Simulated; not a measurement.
Zn₂Ga₃Si₃N₈

```
N Si Zn Ga
1.0
    -0.00003  -11.06296   -0.00601
     6.31964    0.00002   -0.00006
    -0.00005    0.00281    5.10708
N Si Zn Ga
16 6 4 6
Direct
  0.33053 0.99999 0.40415
  0.83053 0.49999 0.40415
  0.58955 0.22611 0.34365
  0.08955 0.72611 0.34365
  0.08954 0.27388 0.34362
  0.58954 0.77388 0.34362
  0.81763 0.99999 0.40307
  0.31763 0.49999 0.40307
  0.43317 0.25175 0.88859
  0.93317 0.75175 0.88859
  0.15197 0.00000 0.89597
  0.65197 0.50000 0.89597
  0.64941 0.99998 0.84239
  0.14941 0.49998 0.84239
  0.93315 0.24823 0.88858
  0.43315 0.74823 0.88858
  0.58093 0.24849 0.98788
  0.08093 0.74849 0.98788
  0.08092 0.25149 0.98786
  0.58092 0.75149 0.98786
  0.66450 0.99998 0.48250
  0.16450 0.49998 0.48250
  0.33599 0.00000 0.01104
  0.83599 0.50000 0.01104
  0.83453 0.99999 0.00441
  0.33453 0.49999 0.00441
  0.41441 0.25005 0.51121
  0.91441 0.75005 0.51121
  0.16388 0.00000 0.49736
  0.66388 0.50000 0.49736
  0.91441 0.24994 0.51120
  0.41441 0.74994 0.51120
```

Space group Cm (the run itself found P1); a generated structure, not necessarily the stable one; computed without spin polarisation.

Theory: DFT PBE, scalar-relativistic, plane waves, PAW.

What can the converged valence pseudo-density and electron localisation function tell about the bonding?

Answer. Ga–N (1.90 Å): the density is about 0.81 e/Å³ at the midpoint; the ELF peaks at about 0.85 in the valence shell of N, 0.6 Å from its nucleus, and is about 0.50 at the midpoint.
Zn–N (2.01 Å): ρ at the midpoint is about 0.64 e/Å³; the ELF peaks at about 0.85 in the valence shell of N, 0.6 Å from its nucleus, and is about 0.35 at the midpoint.
Si–N (1.85 Å): ρ at the midpoint is about 0.9 e/Å³; the ELF peaks at about 0.90 between the atoms.

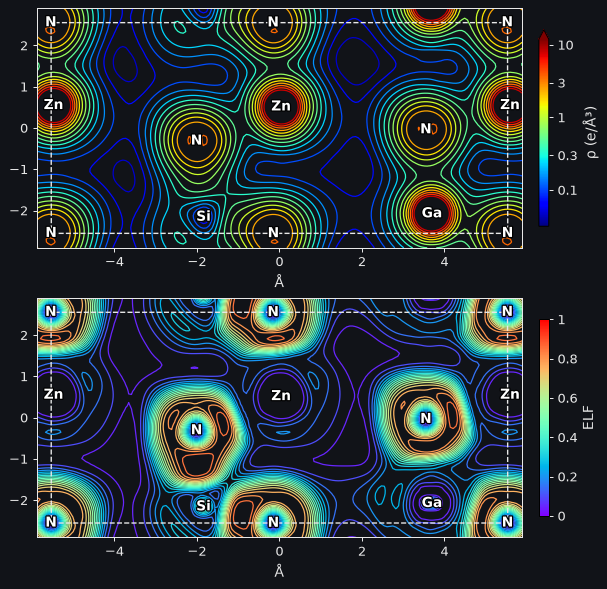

Computed valence pseudo-density and electron localisation function on the (010) plane of the conventional cell, in this order. 

In a PAW calculation such maps are meaningful between the atoms, not at the nuclei.

The PBE single point behind this (16 atoms in its input) took 2.2 min (wall time) on 4 threads of Arm Neoverse N1, with a peak memory of 1.3 GiB. The command was `dft run input.yaml --threads 4 --pin off --max-ram 9216MiB --backend cpu --events-out ev --progress --plain --runs-dir out`. The host was shared, and the program was a development build.
